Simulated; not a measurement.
# Electronic density of states of amorphous SiO₂ by PBEsol, PBE, r²SCAN and HSE06

Amorphous SiO₂. The cell has 96 atoms. It was melted and quenched with a classical force field, then relaxed with PBE. The same atoms were then run with PBEsol, PBE, r²SCAN and HSE06, each at the Γ point alone. Each curve has its zero at its own highest filled level.

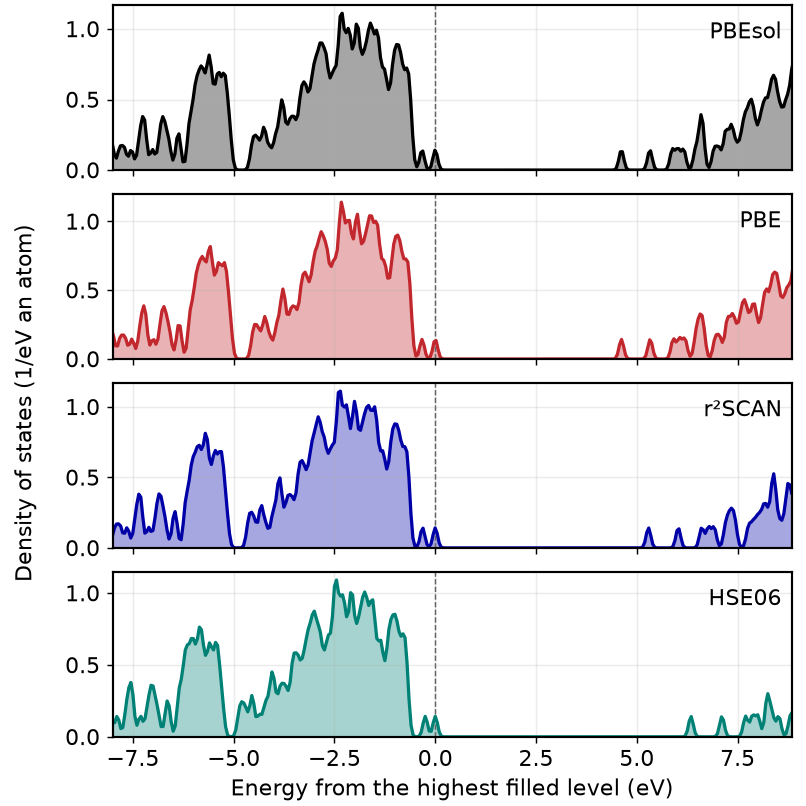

```
functional  gap (eV)
    PBEsol      4.62
       PBE      4.62
    r²SCAN      5.29
     HSE06      6.34
```

The lone PBEsol peak at 4.6 eV is a single level: the Γ point catches only the bottom of that band here and with the other functionals, and more k-points would fill the empty stretch above it. From PBEsol to HSE06 the gap grows by 1.72 eV, from 4.62 to 6.34 eV.

Unless a measurement is named, the values are calculated.

Measured cost of the runs behind these results (SCF and DOS, SiO2, 96 atoms, k-mesh 1×1×1), all on 4 threads of Arm Neoverse N1, shared host:

| level | cutoff | wall time |
| --- | --- | --- |
| PBE | 420 eV | 40 s |
| HSE06 | 420 eV | 11 min |
| r2SCAN | 500 eV | 1.7 min |
| PBEsol | 420 eV | 41 s |
